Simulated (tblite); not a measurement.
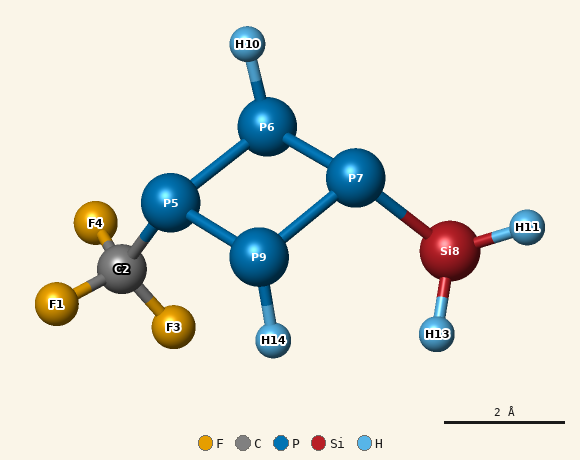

Starting structure of CH5F3P4Si. The picture is a ball-and-stick view, seen from a free direction.

Level of theory: GFN2-xTB geometry optimisation, gas phase in tblite.

```xyz
14

F    -3.4992   -0.4173   -1.5916
C    -2.6975    0.1880   -0.6556
F    -1.9586    1.1652   -1.2580
F    -3.5018    0.7011    0.3458
P    -1.5888   -1.0925    0.0884
P    -0.3931   -0.4283    1.8171
P     1.5055   -0.9061    0.8092
Si    2.7740    0.7967    0.2669
P     0.2931   -1.4920   -0.9457
H    -0.6688   -1.3709    2.9107
H     4.1519    0.5205    0.6673
H     2.3015    2.0681    0.8147
H     2.7861    0.8853   -1.2061
H     0.4951   -0.6182   -2.0853
```

**Where does the relaxation end?**

The atom that moves furthest after the best rigid fit is H12 (1.19 Å). Largest moves by element: H 1.19 Å, F 0.70 Å, P 0.36 Å, C 0.28 Å, Si 0.26 Å. Some distances before and after: P7–Si8 2.192 → 2.266 Å, P6–H10 1.470 → 1.398 Å, C2–F4 1.383 → 1.335 Å, P9–H14 1.450 → 1.406 Å. Bond angles that change, for instance: C2–P5–P6 115.6° → 97.3°, P6–P7–Si8 116.3° → 98.7°, C2–P5–P9 116.9° → 99.5°. Among other motions, torsion angles change about P7–Si8 by about 50°, C2–P5 by about 25°. Over 125 geometry steps the energy falls by 35.1 kcal/mol.

The structure at the end:

```xyz
14

F    -2.9679   -0.1639   -1.6978
C    -2.5014    0.1138   -0.4752
F    -1.8050    1.2609   -0.5827
F    -3.5536    0.3797    0.3025
P    -1.5153   -1.3341    0.2192
P    -0.2789   -0.1845    1.6153
P     1.4178   -1.1870    0.5981
Si    2.6515    0.6467    0.1002
P     0.1625   -1.3672   -1.2409
H    -0.4157   -1.1263    2.6400
H     3.4339    0.8940    1.3097
H     1.7933    1.7920   -0.2258
H     3.4719    0.2691   -1.0515
H     0.1062    0.0065   -1.5333
```

After the run, drawn alike:

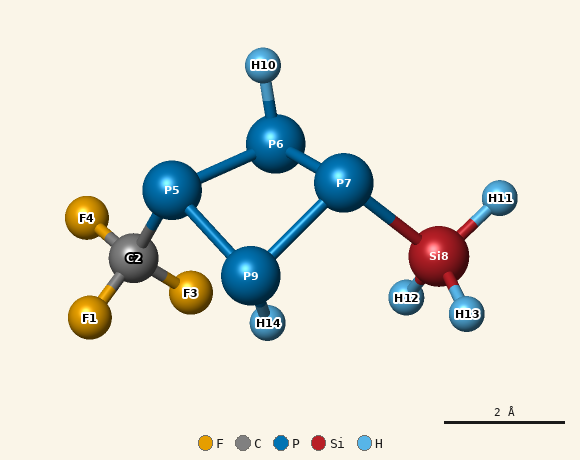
